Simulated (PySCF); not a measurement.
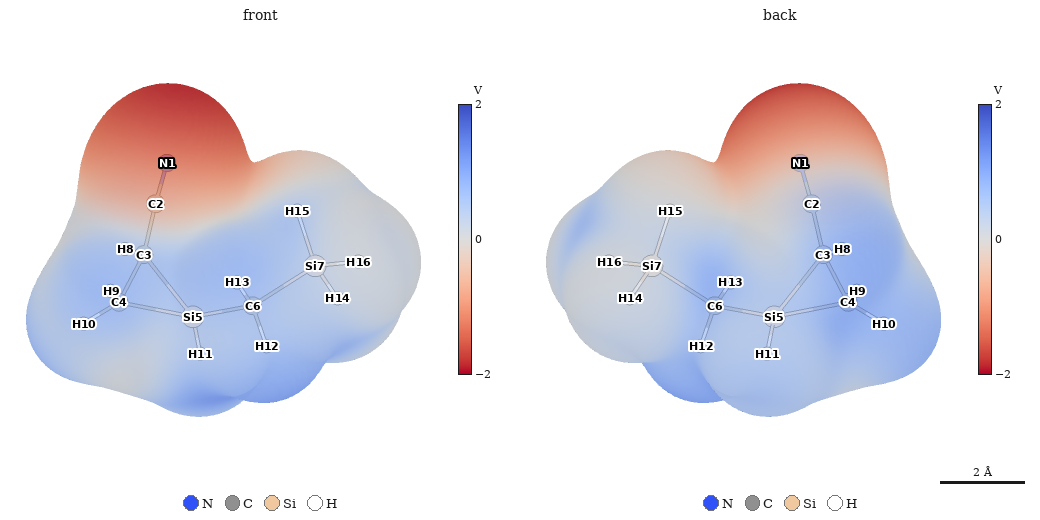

Figure 1: C$_{4}$H$_{9}$NSi$_{2}$. The molecular electrostatic potential painted on the density surface at 0.001 e/bohr³, seen from the front and from behind; red is negative and blue positive.

Geometry: GFN2-xTB.

Computed with PySCF, PBE0/def2-SVPD, SCF density, gas phase.

```tsv
atom	x (Å)	y (Å)	z (Å)
N	-1.0620	1.8929	-1.7759
C	-1.3662	0.9412	-1.2083
C	-1.6802	-0.2201	-0.4841
C	-2.1197	-0.0315	0.9887
Si	-0.4277	-0.8341	0.8291
C	1.1240	0.2015	1.0941
Si	2.4836	-0.0367	-0.2274
H	-2.2508	-0.9374	-1.0618
H	-2.2020	1.0004	1.3051
H	-2.9951	-0.5998	1.2709
H	-0.3665	-2.2815	0.9652
H	1.5361	-0.0179	2.0785
H	0.8389	1.2538	1.1035
H	2.8965	-1.4444	-0.2039
H	1.9548	0.3160	-1.5401
H	3.6289	0.8065	0.1225
```

> Where is the surface potential most negative and most positive?

The most negative region (about −1.8 V, or −42 kcal/mol for a unit charge) lies over N1, the most positive (about +1.2 V, or +28 kcal/mol for a unit charge) over Si5. N1 is a likely acceptor of a hydrogen bond.

> What dipole moment does the calculation give?

Its dipole moment is 4.51 D.

Timing: the TDDFT PBE0/def2-SVPD run behind this (16 atoms in its input) took 87 s of wall time on one thread of Arm Neoverse N1, with a peak memory of 0.88 GiB. The host was shared with other jobs.
